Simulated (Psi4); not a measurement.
# BLYP/6-31G(d) (spherical functions) run of CHClFNSi (SMILES FC1=N[SiH]1Cl)

What is the vertical singlet–triplet gap of CHClFNSi at BLYP/6-31G* (spherical functions)? 

The calculation is run with Psi4 1.11.

1 further run of the same task is left out (it didn't finish).

## Step 1: The structure to begin with

The species is CHClFNSi (6 atoms), meant as a singlet with charge 0. SMILES: `FC1=N[SiH]1Cl`. The shape is that of a PBE0-D4/def2-TZVP optimisation.

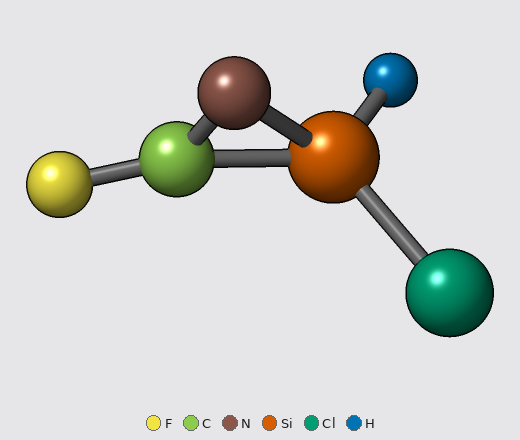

The structure, seen from a chosen angle (fluorine yellow, carbon green, nitrogen brown, silicon orange, chlorine teal, hydrogen blue).

## Step 2: The energy at BLYP/6-31G(d) (spherical functions)

input.dat

```
memory 2200 MB

molecule {
  0 1
  F
  C 1 r2
  N 2 r3 1 a3
  Si 2 r4 3 a4 1 d4
  Cl 4 r5 2 a5 3 d5
  H 4 r6 2 a6 3 d6

  r2 = 1.310359
  r3 = 1.269752
  a3 = 128.06143
  r4 = 1.755594
  a4 = 69.71529
  d4 = -178.74288
  r5 = 2.023039
  a5 = 123.20994
  d5 = 99.35372
  r6 = 1.469243
  a6 = 125.1896
  d6 = -99.10552
  units angstrom
  symmetry c1
}

set globals {
  basis 6-31G*
  reference rks
  puream true
  e_convergence 1e-09
  d_convergence 1e-08
  scf_type pk
  dft_radial_points 99
  dft_spherical_points 590
}

result, w = energy('blyp', return_wfn=True)
oeprop(w, 'MAYER_INDICES', 'LOWDIN_CHARGES', 'WIBERG_LOWDIN_INDICES')
print_variables()
```

Launch:

```bash
$ psi4 -n 1 input.dat output.dat
```

output.dat:

```text
[...]
  Running in c1 symmetry.
[...]
  Nuclear repulsion =  257.916157043417343
[...]
  Multiplicity = 1
[...]
  Nalpha       = 27
  Nbeta        = 27
[...]
    Number of basis functions: 80
[...]
   @RKS iter   1:  -942.55874688215317    3.29557e-01   1.02592e-02 ADIIS/DIIS
[...]
   @RKS iter  14:  -942.89589332579419    5.68434e-13   2.29151e-09 DIIS
[...]
    Orbital Energies [Eh]
    ---------------------
    Doubly Occupied:
       1A   -100.745775     2A    -65.548057     3A    -24.345966
       4A    -14.037960     5A    -10.047862     6A     -9.193101
       7A     -7.023493     8A     -7.016771     9A     -7.016104
      10A     -5.126942    11A     -3.547146    12A     -3.545569
      13A     -3.543942    14A     -1.151189    15A     -0.871476
      16A     -0.774626    17A     -0.551230    18A     -0.502016
      19A     -0.436095    20A     -0.430089    21A     -0.392001
      22A     -0.375315    23A     -0.335439    24A     -0.315823
      25A     -0.297788    26A     -0.295415    27A     -0.221028
[...]
  @RKS Final Energy:  -942.89589332579419
   => Energetics <=
    Nuclear Repulsion Energy =            257.9161570434173427
    One-Electron Energy =               -1814.5754259361660843
    Two-Electron Energy =                 686.1142136898985200
    DFT Exchange-Correlation Energy =     -72.3508381229439834
    Empirical Dispersion Energy =           0.0000000000000000
    VV10 Nonlocal Energy =                  0.0000000000000000
    Total Energy =                       -942.8958933257941908
[...]
 Multipole Moments:
 ------------------------------------------------------------------------------------
     Multipole            Electronic (a.u.)      Nuclear  (a.u.)        Total (a.u.)
 ------------------------------------------------------------------------------------
 L = 1.  Multiply by 2.5417464519 to convert [e a0] to [Debye]
 Dipole X            :          1.8113417           -2.1430174           -0.3316757
 Dipole Y            :          0.3320325            0.2635136            0.5955460
 Dipole Z            :         -1.9768683            2.2144746            0.2376063
 Magnitude           :                                                    0.7219007
[...]
```

Wall time 15 s (1 thread of Intel Xeon Platinum 8259CL at 2.50GHz (Skylake/Cascade Lake), shared host); peak memory 0.91 GiB.

## Step 3: The triplet: energy and gradient at UBLYP/6-31G(d) (spherical functions)

input.json

```json
{
 "schema_name": "qcschema_input",
 "schema_version": 1,
 "molecule": {
  "schema_name": "qcschema_molecule",
  "schema_version": 2,
  "symbols": ["F", "C", "N", "Si", "Cl", "H"],
  "geometry": [0.29914365, -4.31103221, -1.20696808, 0.40931468, -1.97230716, -0.40081091, 2.34382731, -0.74020572, 0.30424591, -0.44200694, 1.12098554, 0.44370769, -0.99342902, 3.91211102, -2.10987922, -1.53748117, 1.86969503, 2.88258823],
  "molecular_charge": 0,
  "molecular_multiplicity": 3,
  "fix_symmetry": "c1",
  "fix_com": true,
  "fix_orientation": true
 },
 "driver": "gradient",
 "model": {
  "method": "blyp",
  "basis": "6-31G*"
 },
 "keywords": {
  "reference": "uks",
  "puream": true,
  "e_convergence": 1e-09,
  "d_convergence": 1e-08,
  "scf_type": "pk",
  "dft_radial_points": 99,
  "dft_spherical_points": 590,
  "maxiter": 100,
  "scf_properties": ["MAYER_INDICES", "MULLIKEN_CHARGES", "QUADRUPOLE"]
 }
}
```

Launch:

```bash
$ psi4 --qcschema input.json -n 1 --memory 2200MB
```

stdout, shortened:

```text
[...]
  Running in c1 symmetry.
[...]
  Nuclear repulsion =  257.916144839213416
[...]
  Multiplicity = 3
[...]
  Nalpha       = 28
  Nbeta        = 26
[...]
    Number of basis functions: 80
[...]
   @UKS iter   1:  -942.06477073520000    8.23533e-01   1.30797e-02 DIIS/ADIIS
[...]
   @UKS iter  22:  -942.73965471093834   -2.84217e-12   6.64779e-09 DIIS
[...]
   @S^2 Observed:                2.005118454E+00
[...]
  @UKS Final Energy:  -942.73965471093834
   => Energetics <=
    Nuclear Repulsion Energy =            257.9161448392134162
    One-Electron Energy =               -1814.3609419389920276
    Two-Electron Energy =                 686.0742241439934332
    DFT Exchange-Correlation Energy =     -72.3690817551532319
    Empirical Dispersion Energy =           0.0000000000000000
    VV10 Nonlocal Energy =                  0.0000000000000000
    Total Energy =                       -942.7396547109383391
[...]
 Multipole Moments:
[...]
  Mulliken Charges: (a.u.)
   Center  Symbol    Alpha    Beta     Spin     Total
       1     F     4.63846  4.55443  0.08403 -0.19289
       2     C     3.18344  2.54540  0.63804  0.27116
       3     N     4.10670  3.21601  0.89068 -0.32271
       4    SI     7.00490  6.63510  0.36980  0.35999
       5    CL     8.57690  8.54240  0.03451 -0.11930
       6     H     0.48960  0.50666 -0.01706  0.00375
   Total alpha = 28.00000, Total beta = 26.00000, Total charge =  0.00000
  Mayer Bond Indices:
[...]
  -Total Gradient:
     Atom            X                  Y                   Z
    ------   -----------------  -----------------  -----------------
       1        0.021427331421     0.038532961383     0.003099024703
       2        0.049731634395     0.065290809758     0.058588996450
       3       -0.086372435075    -0.065964106078    -0.044259562044
       4        0.006815243145    -0.023593671994    -0.027677267340
       5        0.006063412308    -0.012711806542     0.013285782215
       6        0.002336975752    -0.001584219788    -0.003048519727
[...]
```

The result, in JSON:

```text
{
 "driver": "gradient",
 "model": {
  "method": "blyp",
  "basis": "6-31G*"
 },
 "success": true,
 "return_result": [0.0214273314210598, 0.038532961383067665, 0.0030990247030975027, 0.04973163439525352, 0.06529080975838399, 0.058588996449635285, -0.0863724350746859, -0.06596410607823108, -0.04425956204435681, 0.006815243144574934, -0.023593671993545354, -0.02767726734048471, 0.006063412308392337, -0.012711806542152815, 0.013285782215120029, 0.0023369757516810835, -0.0015842197880086423, -0.003048519727417154],
 "properties": {
  "calcinfo_nbasis": 80,
  "calcinfo_nmo": 80,
  "calcinfo_nalpha": 28,
  "calcinfo_nbeta": 26,
  "calcinfo_natom": 6,
  "nuclear_repulsion_energy": 257.9161448392134,
  "return_energy": -942.7396547109383,
  "return_gradient": [0.0214273314210598, 0.038532961383067665, 0.0030990247030975027, 0.04973163439525352, 0.06529080975838399, 0.058588996449635285, -0.0863724350746859, -0.06596410607823108, -0.04425956204435681, 0.006815243144574934, -0.023593671993545354, -0.02767726734048471, 0.006063412308392337, -0.012711806542152815, 0.013285782215120029, 0.0023369757516810835, -0.0015842197880086423, -0.003048519727417154],
  "scf_one_electron_energy": -1814.360941938992,
  "scf_two_electron_energy": 686.0742241439934,
  "scf_xc_energy": -72.36908175515323,
  "scf_dipole_moment": [-0.5722623732002683, 0.2693749034857085, 0.2741500873680991],
  "scf_total_energy": -942.7396547109383,
  "scf_total_gradient": [0.0214273314210598, 0.038532961383067665, 0.0030990247030975027, 0.04973163439525352, 0.06529080975838399, 0.058588996449635285, -0.0863724350746859, -0.06596410607823108, -0.04425956204435681, 0.006815243144574934, -0.023593671993545354, -0.02767726734048471, 0.006063412308392337, -0.012711806542152815, 0.013285782215120029, 0.0023369757516810835, -0.0015842197880086423, -0.003048519727417154],
  "scf_iterations": 22
 }
}
```

Wall time 45 s (1 thread of Intel Xeon Platinum 8259CL at 2.50GHz (Skylake/Cascade Lake), shared host); peak memory 0.91 GiB.

## Step 4: Summary of results

Level: BLYP/6-31G* (spherical functions).

```
                                        quantity          value
                           singlet: total energy  -942.89589 Eh
                          singlet: dipole moment         1.83 D
                            singlet: HOMO energy       -6.01 eV
                            singlet: LUMO energy       -1.32 eV
                          singlet: HOMO–LUMO gap        4.69 eV
                           triplet: total energy  -942.73965 Eh
                          triplet: dipole moment         1.75 D
     triplet: HOMO energy (highest over α and β)       -1.72 eV
                                   triplet: ⟨S²⟩          2.005
               triplet: largest force on an atom     6.034 eV/Å
vertical energy of the triplet above the singlet       4.251 eV
```

**Reading.** At this shape the triplet lies 4.25 eV (98 kcal/mol) above the singlet. Mulliken charges (triplet) run from -0.32 on N3 to +0.36 on Si4.
